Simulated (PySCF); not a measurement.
# C5H5O2Si (doublet): what the fields show

```xyz
13

C     2.7907    0.8968    0.5376
C     2.0558    0.0061    0.2054
Si    0.9096   -1.3453   -0.3163
O     0.8780   -2.1514   -1.5945
O     0.0712   -1.8088    1.0728
C    -0.9515   -0.9118    1.0260
C    -0.9102   -0.1028    0.0010
C    -1.5419    0.9643   -0.7541
H     3.4453    1.6654    0.8338
H    -1.6599   -0.9594    1.8439
H    -1.7287    1.8281   -0.1108
H    -0.8838    1.2902   -1.5602
H    -2.4790    0.6291   -1.2023
```

Geometry: GFN2-xTB.

Theory: UKS B3LYP, pcH-1 on C H O Si, non-relativistic, mean-field spin-orbit, GIAO (PySCF).

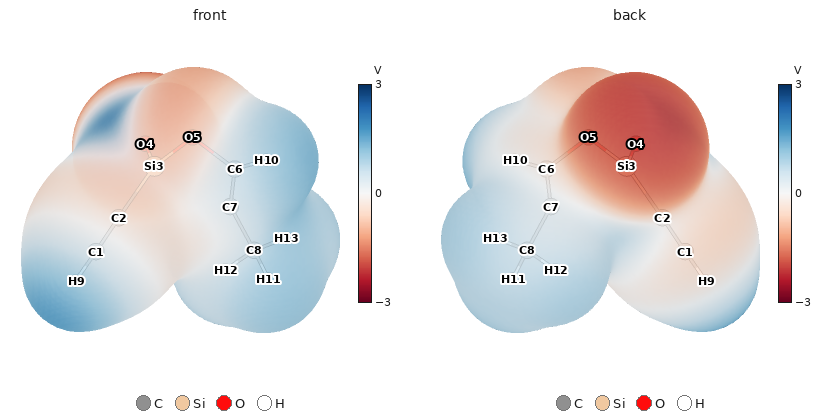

Figure 1. The molecular electrostatic potential painted on the density surface at 0.001 e/bohr³, seen from the front and from behind; the colour scale runs from red (negative) to blue (positive).

### Where is the surface potential most negative and most positive?

The most negative region (about −2.0 V, or −46 kcal/mol for a unit charge) lies over O4, the most positive (about +1.6 V, or +37 kcal/mol for a unit charge) over Si3 and H9. O4 is a likely acceptor of a hydrogen bond.

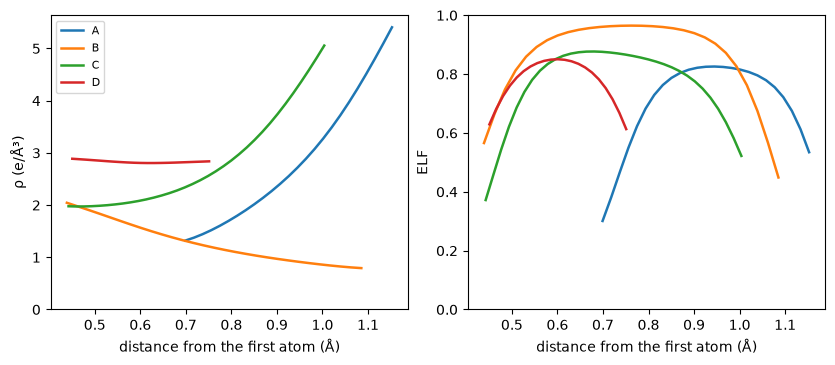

Figure 2. Total electron density and ELF along straight lines between neighbouring atoms. The curves leave out the atomic cores.

### Which curve belongs to which contact (C–C, C–O, C–Si and Si–O)? The first atom named is at distance zero.

Curve A: Si–O (1.51 Å): ρ is about 1.5 e/Å³ halfway; the ELF peaks at about 0.85 between the atoms (a polar covalent bond). Curve B: C–Si (1.85 Å): ρ is about 0.94 e/Å³ halfway; the ELF peaks at about 0.95 between the atoms, as expected for a covalent bond. Curve C: C–O (1.36 Å): the density is about 2.3 e/Å³ at the midpoint, with its minimum of 2 e/Å³ about 0.5 Å from C; the ELF peaks at about 0.90 between the atoms: a polar covalent bond. Curve D: C–C (1.20 Å): the density is about 2.8 e/Å³ at the midpoint; the ELF peaks at about 0.85 between the atoms; a multiple bond.

Cost: the PySCF run behind this (13 atoms in its input) took 70 s on one thread of Arm Neoverse V2, with a peak memory of 1 GiB. The host was shared with other jobs.
